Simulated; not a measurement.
Cf⁴⁺ (Z = 98, 94 electrons); electrons: [Rn] 5f8 (high spin). Theory: scalar-relativistic Kohn-Sham, r2SCAN, spin-polarised, spherical densities, finite nucleus (computed with the in-house radial solver).

```
Z 98
configuration [Rn] 5f8
relativity scalar-relativistic
functional r2scan,r2scan
spin polarised
nucleus finite rms 5.8435 fm
c 137.035999084
```

Wanted: the radial probability densities P² of 6s up, 6p up and 5f up.

5f up: outer maximum at 0.855 bohr, ⟨r⟩ = 1.07 bohr, 1 node, eigenvalue −51.0 eV; 6s up: outer maximum at 1.18 bohr, ⟨r⟩ = 1.27 bohr, 5 nodes, eigenvalue −102.9 eV; 6p up: outer maximum at 1.40 bohr, ⟨r⟩ = 1.54 bohr, 4 nodes, eigenvalue −67.4 eV.

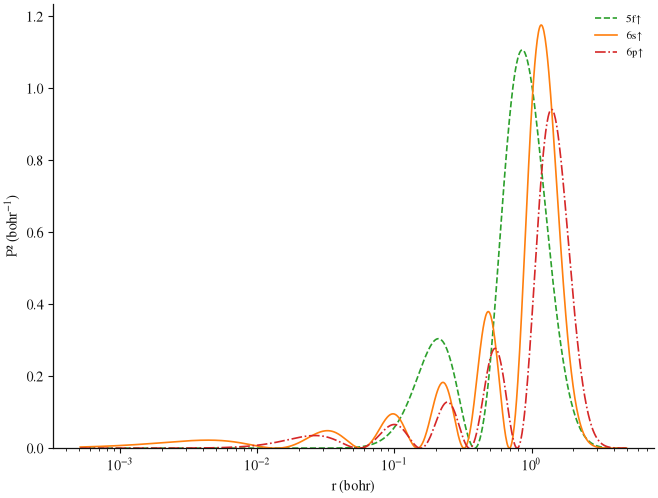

Run time: the run behind this took 0.4 s on one thread (processor not recorded).
